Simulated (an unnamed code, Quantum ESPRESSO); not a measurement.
## NaBe (Pm-3m): what goes wrong in a phonon run

Wanted: the program's answer to mistakes in the inputs for NaBe (Pm-3m).

Method: DFT PBE, scalar-relativistic, plane waves, GBRV ultrasoft pseudopotentials, in Quantum ESPRESSO 7.5.

The structure was built from a prototype and need not be the compound's stable phase.

**1. The structure**

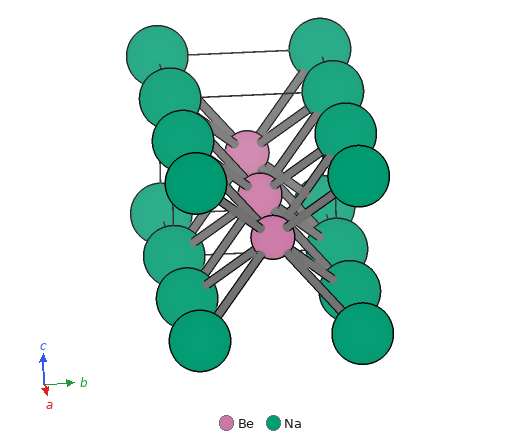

Start, viewed slightly off an axis; beryllium pink, sodium teal. 3×1×1 cells are drawn. Some periodic images of atoms are drawn too.

**2. Self-consistent run for the response**

The response is built on this ground state, so it is converged far tighter than an energy would need. Occupations are smeared.

Input file scf.in:

```
 &control
    calculation='scf',
    prefix='x',
    outdir='./tmp',
    pseudo_dir='./pseudo',
    tprnfor=.true.,
    tstress=.true.,
 /
 &system
    ibrav=0,
    nat=2,
    ntyp=2,
    ecutwfc=45.0,
    ecutrho=270.0,
    occupations='smearing',
    smearing='mv',
    degauss=0.02,
 /
 &electrons
    conv_thr=1.0d-12,
    mixing_beta=0.7,
    electron_maxstep=100,
 /
ATOMIC_SPECIES
 Be      9.0122  Be.upf
 Na     22.9898  Na.upf
CELL_PARAMETERS angstrom
     3.381661975    0.000000000    0.000000000
     0.000000000    3.381661975    0.000000000
     0.000000000    0.000000000    3.381661975
ATOMIC_POSITIONS crystal
 Be     0.500000000   0.500000000   0.500000000
 Na     0.000000000   0.000000000   0.000000000
K_POINTS automatic
 12 12 12 0 0 0
```

Command:

```console
> OMP_NUM_THREADS=1 mpirun -n 4 pw.x -nk 4 -in scf.in > scf.out
```

Log:

```text
[banners, grids, parts of the stress and lines that vanish by symmetry left out]
Program PWSCF v.7.5
     Message from routine setup:
     using ibrav=0 with symmetry is DISCOURAGED, use correct ibrav instead
[...]
kinetic-energy cutoff     =      45.0000  Ry
     charge density cutoff     =     270.0000  Ry
     scf convergence threshold =      1.0E-12
[...]
Exchange-correlation=  SLA  PW   PBX  PBC
                           (   1   4   3   4   0   0   0)
[...]
48 Sym. Ops., with inversion, found
[...]
number of k points=    84  Marzari-Vanderbilt smearing, width (Ry)=  0.0200
[...]
End of self-consistent calculation
[...]
the Fermi energy is     3.1350 ev
!    total energy              =    -123.45060153 Ry
[...]
convergence has been achieved in   8 iterations
[...]
atom    1 type  1   force =     0.00000000    0.00000000    0.00000000
     atom    2 type  2   force =     0.00000000    0.00000000    0.00000000
     Total force =     0.000000     Total SCF correction =     0.000000
[...]
total   stress  (Ry/bohr**3)                   (kbar)     P=        0.85
[...]
XML data file, charge density, pseudopotentials, collected wavefunctions

   JOB DONE.
```

Run time: 6.5 s. Hardware: 4 MPI ranks of AMD EPYC 7R43, shared host; 25 s of CPU time.

This step gave:

```yaml
volume_per_atom: 19.34 Å³
pressure: 0.085 GPa
gap_on_the_k_mesh: 0 eV
```

The cell stands at 0.085 GPa, close enough for phonons.

**3. Linear response at Γ**

At q = 0 one unit cell holds all displacements; symmetry groups them into irreducible representations that are solved one by one. With smeared occupations no response to a homogeneous field can be asked.

Input file ph.in:

```
phonons
 &inputph
    prefix='x',
    outdir='./tmp',
    fildyn='g.dyn',
    tr2_ph=1.0d-18,
    alpha_mix(1)=0.4,
    nmix_ph=8,
 /
0.000000000 0.000000000 0.000000000
```

Command:

```console
> OMP_NUM_THREADS=1 mpirun -n 4 ph.x -nk 4 -in ph.in > ph.out
```

Log:

```text
[banners, grids, parts of the stress and lines that vanish by symmetry left out]
[banner, memory and clock lines left out]
Program PHONON v.7.5

     ./tmp/x.save/

     IMPORTANT: XC functional enforced from input :
     Exchange-correlation= PBE
                           (   1   4   3   4   0   0   0)
     Any further DFT definition will be discarded
     Please, verify this is what you really want

     G-vector sticks info

     Reading collected, re-writing distributed wavefunctions in ./tmp/

     Number and degeneracy of irreps per q-point
       N         xq(1)         xq(2)         xq(3)   N irreps
       1   0.000000000   0.000000000   0.000000000       2
        3   3

     Calculation of q =    0.0000000   0.0000000   0.0000000

     phonons

     bravais-lattice index     =            0
     lattice parameter (alat)  =       6.3904  a.u.
     unit-cell volume          =     260.9680 (a.u.)^3
     number of atoms/cell      =            2
     number of atomic types    =            2
     kinetic-energy cut-off    =      45.0000  Ry
     charge density cut-off    =     270.0000  Ry
     convergence threshold     =      1.0E-18
     beta                      =       0.4000
     number of iterations used =            8
     Exchange-correlation= PBE
                           (   1   4   3   4   0   0   0)

     celldm(1)=    6.39041  celldm(2)=    0.00000  celldm(3)=    0.00000
     celldm(4)=    0.00000  celldm(5)=    0.00000  celldm(6)=    0.00000

     crystal axes: (cart. coord. in units of alat)
               a(1) = (  1.0000  0.0000  0.0000 )
               a(2) = (  0.0000  1.0000  0.0000 )
               a(3) = (  0.0000  0.0000  1.0000 )

     reciprocal axes: (cart. coord. in units 2 pi/alat)
               b(1) = (  1.0000  0.0000  0.0000 )
               b(2) = (  0.0000  1.0000  0.0000 )
               b(3) = (  0.0000  0.0000  1.0000 )

     Atoms inside the unit cell:

     Cartesian axes

     site n.  atom      mass           positions (alat units)
        1  Be      9.0122   tau(    1) = (    0.50000    0.50000    0.50000  )
        2  Na     22.9898   tau(    2) = (    0.00000    0.00000    0.00000  )

     Computing dynamical matrix for
                    q = (   0.0000000   0.0000000   0.0000000 )

     49 Sym.Ops. (with q -> -q+G )

     G cutoff =  279.2943  (  19549 G-vectors)     FFT grid: ( 36, 36, 36)
     G cutoff =  186.1962  (  10779 G-vectors)  smooth grid: ( 27, 27, 27)

     number of k points=    84  Marzari-Vanderbilt smearing, width (Ry)=  0.0200
                       cart. coord. in units 2pi/alat
        k(    1) = (   0.0000000   0.0000000   0.0000000), wk =   0.0011574
        k(    2) = (   0.0000000   0.0000000   0.0833333), wk =   0.0069444
        k(    3) = (   0.0000000   0.0000000   0.1666667), wk =   0.0069444
        [... further k-points left out ...]

     PseudoPot. # 1 for Be read from file:
     ./pseudo/Be.upf
     Pseudo is Ultrasoft, Zval =  4.0
     Using radial grid of  769 points,  6 beta functions with:
                l(1) =   0
                l(2) =   0
                l(3) =   0
                l(4) =   1
                l(5) =   1
                l(6) =   2
     Q(r) pseudized with 10 coefficients,  rinner =    1.000   1.000   1.000
                                                       1.000   1.000

     PseudoPot. # 2 for Na read from file:
     ./pseudo/Na.upf
     Pseudo is Ultrasoft, Zval =  9.0
     Using radial grid of  819 points,  5 beta functions with:
                l(1) =   0
                l(2) =   0
                l(3) =   1
                l(4) =   1
                l(5) =   2
     Q(r) pseudized with  8 coefficients,  rinner =    1.250   1.250   1.250
                                                       1.250   1.250

     Mode symmetry, O_h (m-3m)  point group:

     Atomic displacements:
     There are    2 irreducible representations

     Representation     1      3 modes -  To be done

     Representation     2      3 modes -  To be done

     Alpha used in Ewald sum =   2.7000

     Representation #   1 modes #   1   2   3

     Self-consistent Calculation
      thresh= 1.000E-02 alpha_mix =  0.400 |ddv_scf|^2 =  2.286E-06
      thresh= 1.512E-04 alpha_mix =  0.400 |ddv_scf|^2 =  4.738E-07
      thresh= 6.883E-05 alpha_mix =  0.400 |ddv_scf|^2 =  7.929E-09
      thresh= 8.905E-06 alpha_mix =  0.400 |ddv_scf|^2 =  1.537E-10
      thresh= 1.240E-06 alpha_mix =  0.400 |ddv_scf|^2 =  1.475E-11
      thresh= 3.840E-07 alpha_mix =  0.400 |ddv_scf|^2 =  1.654E-13
      thresh= 4.067E-08 alpha_mix =  0.400 |ddv_scf|^2 =  1.035E-16
      thresh= 1.017E-09 alpha_mix =  0.400 |ddv_scf|^2 =  1.363E-17
      thresh= 3.692E-10 alpha_mix =  0.400 |ddv_scf|^2 =  1.556E-20

     End of self-consistent calculation

     Convergence has been achieved

     Representation #   2 modes #   4   5   6

     Self-consistent Calculation
      thresh= 1.000E-02 alpha_mix =  0.400 |ddv_scf|^2 =  3.152E-07
      thresh= 5.614E-05 alpha_mix =  0.400 |ddv_scf|^2 =  5.127E-08
      thresh= 2.264E-05 alpha_mix =  0.400 |ddv_scf|^2 =  4.622E-09
      thresh= 6.798E-06 alpha_mix =  0.400 |ddv_scf|^2 =  3.879E-11
      thresh= 6.228E-07 alpha_mix =  0.400 |ddv_scf|^2 =  3.135E-12
      thresh= 1.771E-07 alpha_mix =  0.400 |ddv_scf|^2 =  1.234E-13
      thresh= 3.513E-08 alpha_mix =  0.400 |ddv_scf|^2 =  4.618E-16
      thresh= 2.149E-09 alpha_mix =  0.400 |ddv_scf|^2 =  1.046E-16
      thresh= 1.023E-09 alpha_mix =  0.400 |ddv_scf|^2 =  1.537E-19

     End of self-consistent calculation

     Convergence has been achieved

     Number of q in the star =    1
     List of q in the star:
          1   0.000000000   0.000000000   0.000000000

     Diagonalizing the dynamical matrix

     q = (    0.000000000   0.000000000   0.000000000 )

 **************************************************************************
     freq (    1) =       0.835145 [THz] =      27.857436 [cm-1]
     freq (    2) =       0.835145 [THz] =      27.857436 [cm-1]
     freq (    3) =       0.835145 [THz] =      27.857436 [cm-1]
     freq (    4) =       8.987545 [THz] =     299.792226 [cm-1]
     freq (    5) =       8.987545 [THz] =     299.792226 [cm-1]
     freq (    6) =       8.987545 [THz] =     299.792226 [cm-1]
 **************************************************************************

     Mode symmetry, O_h (m-3m)  point group:

     freq (   1-   3) =         27.9  [cm-1]   --> T_1u G_15  G_4- I
     freq (   4-   6) =        299.8  [cm-1]   --> T_1u G_15  G_4- I
```

Run time: 53 s. Hardware: 4 MPI ranks.

This step gave:

* largest acoustic frequency at the zone centre before the sum rule: 27.86 cm⁻¹
* highest optical zone-centre mode (no LO-TO term): 299.8 cm⁻¹
* lowest optical zone-centre mode: 299.8 cm⁻¹

The acoustic modes at Γ come out as far as 27.9 cm⁻¹ from zero, where they should vanish, a sizeable error of basis and grid.

**4. Self-consistent run for the response: a misspelt card**

scf.in, as its differences from that of step 2:

```diff
@@ -19,5 +19,5 @@
  &electrons
-    conv_thr=1.0d-12,
+    conv_thr=1.0d-10,
     mixing_beta=0.7,
-    electron_maxstep=100,
+    electron_maxstep=60,
  /
@@ -30,3 +30,3 @@
      0.000000000    0.000000000    3.381661975
-ATOMIC_POSITIONS crystal
+ATOMIC_POSITION crystal
  Be     0.500000000   0.500000000   0.500000000
```

Command:

```console
> OMP_NUM_THREADS=1 mpirun -n 4 pw.x -nk 4 -in scf.in > scf.out
```

Log:

```text
[banner, memory and clock lines left out]
Program PWSCF v.7.5

Warning: card ATOMIC_POSITION CRYSTAL ignored
Warning: card  BE     0.500000000   0.500000000   0.500000000 ignored
Warning: card  NA     0.000000000   0.000000000   0.000000000 ignored

 %%%%%%%%%%%%%%%%%%%%%%%%%%%%%%%%%%%%%%%%%%%%%%%%%%%%%%%%%%%%%%%%%%%%%%%%%%%%%%
     Error in routine pos_iosys (1):
     atomic position info missing
 %%%%%%%%%%%%%%%%%%%%%%%%%%%%%%%%%%%%%%%%%%%%%%%%%%%%%%%%%%%%%%%%%%%%%%%%%%%%%%

     stopping ...
[abort message of the MPI launcher left out]
[abort message of the MPI launcher left out]
```

Wall time 0.93 s (4 MPI ranks).

The program refused the input: “Error in routine pos_iosys (1): atomic position info missing”.

The fault: a misspelt card.

Card names are matched letter by letter.

**5. Ground state: a smearing far too narrow for the mesh**

scf.in, as its differences from that of step 4:

```diff
@@ -16,3 +16,3 @@
     smearing='mv',
-    degauss=0.02,
+    degauss=5.0d-04,
  /
@@ -30,3 +30,3 @@
      0.000000000    0.000000000    3.381661975
-ATOMIC_POSITION crystal
+ATOMIC_POSITIONS crystal
  Be     0.500000000   0.500000000   0.500000000
```

Log:

```text
[banners, grids, parts of the stress and lines that vanish by symmetry left out]
[banner, memory and clock lines left out]
Program PWSCF v.7.5

[...]
kinetic-energy cutoff     =      45.0000  Ry
     charge density cutoff     =     270.0000  Ry
     scf convergence threshold =      1.0E-10
[...]
Exchange-correlation=  SLA  PW   PBX  PBC
                           (   1   4   3   4   0   0   0)
[...]
48 Sym. Ops., with inversion, found
[...]
number of k points=    84  Marzari-Vanderbilt smearing, width (Ry)=  0.0005
[...]
End of self-consistent calculation
[...]
the Fermi energy is     3.0900 ev
!    total energy              =    -123.45074457 Ry
[...]
convergence has been achieved in   7 iterations
[...]
atom    1 type  1   force =     0.00000000    0.00000000    0.00000000
     atom    2 type  2   force =     0.00000000    0.00000000    0.00000000
     Total force =     0.000000     Total SCF correction =     0.000000
[...]
total   stress  (Ry/bohr**3)                   (kbar)     P=        0.78
[...]
XML data file, charge density, pseudopotentials, collected wavefunctions
```

Run time: 5.4 s. Hardware: 4 MPI ranks; 20 s of CPU time.

The run ended normally, but on settings that are not sound.

The fault: a smearing far too narrow for the mesh; the pressure is 0.078 GPa against 0.085 GPa in the sound run.

With so few points the Fermi surface is sampled by chance; width and mesh have to be chosen together.

**6. Linear response at Γ: a smearing far too narrow for the mesh**

The response is run on the faulty ground state of the step before.

It starts from a fresh copy of the ground state of step 5.

Input file ph.in:

```
phonons
 &inputph
    prefix='x',
    outdir='./tmp',
    fildyn='b.dyn',
    tr2_ph=1.0d-18,
    alpha_mix(1)=0.4,
    nmix_ph=8,
    niter_ph=50,
 /
0.000000000 0.000000000 0.000000000
```

Command:

```console
> OMP_NUM_THREADS=1 mpirun -n 4 ph.x -nk 4 -in ph.in > ph.out
```

Log:

```text
[banners, grids, parts of the stress and lines that vanish by symmetry left out]
[banner, memory and clock lines left out]
Program PHONON v.7.5

     ./tmp/x.save/

     IMPORTANT: XC functional enforced from input :
     Exchange-correlation= PBE
                           (   1   4   3   4   0   0   0)
     Any further DFT definition will be discarded
     Please, verify this is what you really want

     G-vector sticks info

     Reading collected, re-writing distributed wavefunctions in ./tmp/

     Number and degeneracy of irreps per q-point
       N         xq(1)         xq(2)         xq(3)   N irreps
       1   0.000000000   0.000000000   0.000000000       2
        3   3

     Calculation of q =    0.0000000   0.0000000   0.0000000

     phonons

     bravais-lattice index     =            0
     lattice parameter (alat)  =       6.3904  a.u.
     unit-cell volume          =     260.9680 (a.u.)^3
     number of atoms/cell      =            2
     number of atomic types    =            2
     kinetic-energy cut-off    =      45.0000  Ry
     charge density cut-off    =     270.0000  Ry
     convergence threshold     =      1.0E-18
     beta                      =       0.4000
     number of iterations used =            8
     Exchange-correlation= PBE
                           (   1   4   3   4   0   0   0)

     celldm(1)=    6.39041  celldm(2)=    0.00000  celldm(3)=    0.00000
     celldm(4)=    0.00000  celldm(5)=    0.00000  celldm(6)=    0.00000

     crystal axes: (cart. coord. in units of alat)
               a(1) = (  1.0000  0.0000  0.0000 )
               a(2) = (  0.0000  1.0000  0.0000 )
               a(3) = (  0.0000  0.0000  1.0000 )

     reciprocal axes: (cart. coord. in units 2 pi/alat)
               b(1) = (  1.0000  0.0000  0.0000 )
               b(2) = (  0.0000  1.0000  0.0000 )
               b(3) = (  0.0000  0.0000  1.0000 )

     Atoms inside the unit cell:

     Cartesian axes

     site n.  atom      mass           positions (alat units)
        1  Be      9.0122   tau(    1) = (    0.50000    0.50000    0.50000  )
        2  Na     22.9898   tau(    2) = (    0.00000    0.00000    0.00000  )

     Computing dynamical matrix for
                    q = (   0.0000000   0.0000000   0.0000000 )

     49 Sym.Ops. (with q -> -q+G )

     G cutoff =  279.2943  (  19549 G-vectors)     FFT grid: ( 36, 36, 36)
     G cutoff =  186.1962  (  10779 G-vectors)  smooth grid: ( 27, 27, 27)

     number of k points=    84  Marzari-Vanderbilt smearing, width (Ry)=  0.0005
                       cart. coord. in units 2pi/alat
        k(    1) = (   0.0000000   0.0000000   0.0000000), wk =   0.0011574
        k(    2) = (   0.0000000   0.0000000   0.0833333), wk =   0.0069444
        k(    3) = (   0.0000000   0.0000000   0.1666667), wk =   0.0069444
        [... further k-points left out ...]

     PseudoPot. # 1 for Be read from file:
     ./pseudo/Be.upf
     Pseudo is Ultrasoft, Zval =  4.0
     Using radial grid of  769 points,  6 beta functions with:
                l(1) =   0
                l(2) =   0
                l(3) =   0
                l(4) =   1
                l(5) =   1
                l(6) =   2
     Q(r) pseudized with 10 coefficients,  rinner =    1.000   1.000   1.000
                                                       1.000   1.000

     PseudoPot. # 2 for Na read from file:
     ./pseudo/Na.upf
     Pseudo is Ultrasoft, Zval =  9.0
     Using radial grid of  819 points,  5 beta functions with:
                l(1) =   0
                l(2) =   0
                l(3) =   1
                l(4) =   1
                l(5) =   2
     Q(r) pseudized with  8 coefficients,  rinner =    1.250   1.250   1.250
                                                       1.250   1.250

     Mode symmetry, O_h (m-3m)  point group:

     Atomic displacements:
     There are    2 irreducible representations

     Representation     1      3 modes -  To be done

     Representation     2      3 modes -  To be done

     Alpha used in Ewald sum =   2.7000

     Representation #   1 modes #   1   2   3

     Self-consistent Calculation
      thresh= 1.000E-02 alpha_mix =  0.400 |ddv_scf|^2 =  2.284E-06
      thresh= 1.511E-04 alpha_mix =  0.400 |ddv_scf|^2 =  4.740E-07
      thresh= 6.885E-05 alpha_mix =  0.400 |ddv_scf|^2 =  7.853E-09
      thresh= 8.862E-06 alpha_mix =  0.400 |ddv_scf|^2 =  1.529E-10
      thresh= 1.237E-06 alpha_mix =  0.400 |ddv_scf|^2 =  1.475E-11
      thresh= 3.841E-07 alpha_mix =  0.400 |ddv_scf|^2 =  1.638E-13
      thresh= 4.047E-08 alpha_mix =  0.400 |ddv_scf|^2 =  1.050E-16
      thresh= 1.025E-09 alpha_mix =  0.400 |ddv_scf|^2 =  1.350E-17
      thresh= 3.675E-10 alpha_mix =  0.400 |ddv_scf|^2 =  1.532E-20

     End of self-consistent calculation

     Convergence has been achieved

     Representation #   2 modes #   4   5   6

     Self-consistent Calculation
      thresh= 1.000E-02 alpha_mix =  0.400 |ddv_scf|^2 =  3.144E-07
      thresh= 5.608E-05 alpha_mix =  0.400 |ddv_scf|^2 =  5.118E-08
      thresh= 2.262E-05 alpha_mix =  0.400 |ddv_scf|^2 =  4.577E-09
      thresh= 6.766E-06 alpha_mix =  0.400 |ddv_scf|^2 =  3.903E-11
      thresh= 6.247E-07 alpha_mix =  0.400 |ddv_scf|^2 =  3.544E-12
      thresh= 1.883E-07 alpha_mix =  0.400 |ddv_scf|^2 =  1.224E-13
      thresh= 3.498E-08 alpha_mix =  0.400 |ddv_scf|^2 =  4.638E-16
      thresh= 2.154E-09 alpha_mix =  0.400 |ddv_scf|^2 =  1.109E-16
      thresh= 1.053E-09 alpha_mix =  0.400 |ddv_scf|^2 =  1.525E-19

     End of self-consistent calculation

     Convergence has been achieved

     Number of q in the star =    1
     List of q in the star:
          1   0.000000000   0.000000000   0.000000000

     Diagonalizing the dynamical matrix

     q = (    0.000000000   0.000000000   0.000000000 )

 **************************************************************************
     freq (    1) =       0.793321 [THz] =      26.462330 [cm-1]
     freq (    2) =       0.793321 [THz] =      26.462330 [cm-1]
     freq (    3) =       0.793321 [THz] =      26.462330 [cm-1]
     freq (    4) =       8.991585 [THz] =     299.926985 [cm-1]
     freq (    5) =       8.991585 [THz] =     299.926985 [cm-1]
     freq (    6) =       8.991585 [THz] =     299.926985 [cm-1]
 **************************************************************************

     Mode symmetry, O_h (m-3m)  point group:

     freq (   1-   3) =         26.5  [cm-1]   --> T_1u G_15  G_4- I
     freq (   4-   6) =        299.9  [cm-1]   --> T_1u G_15  G_4- I
```

Elapsed: 51 s, on 4 MPI ranks; 3.3 min of CPU time.

The run ended normally, but on settings that are not sound.

The fault: a smearing far too narrow for the mesh; here no optical mode moves by more than 0.2 cm⁻¹.

**7. What came out**

```
A misspelt card (pw.x)                        : refused: Error in routine pos_iosys (1): atomic position info missing
A smearing far too narrow for the mesh (pw.x) : ran to the end; the pressure is 0.078 GPa against 0.085 GPa in the sound run
A smearing far too narrow for the mesh (ph.x) : ran to the end; here no optical mode moves by more than 0.2 cm⁻¹
```

An error message ends the chain for a misspelt card. For this crystal a smearing far too narrow for the mesh did no harm to the frequencies.

[Host names and launcher messages were left out of these logs when they were recorded.]

[Logs are printed without paths, hosts, clocks, repeated set-up lines and the standing remarks that a program may print on its own settings, such as how far it seeks lower states.]

[Hosts, paths, dates, database ids (printed as entryN), source tags and the programs' standing remarks are cut or masked in the printed files.]
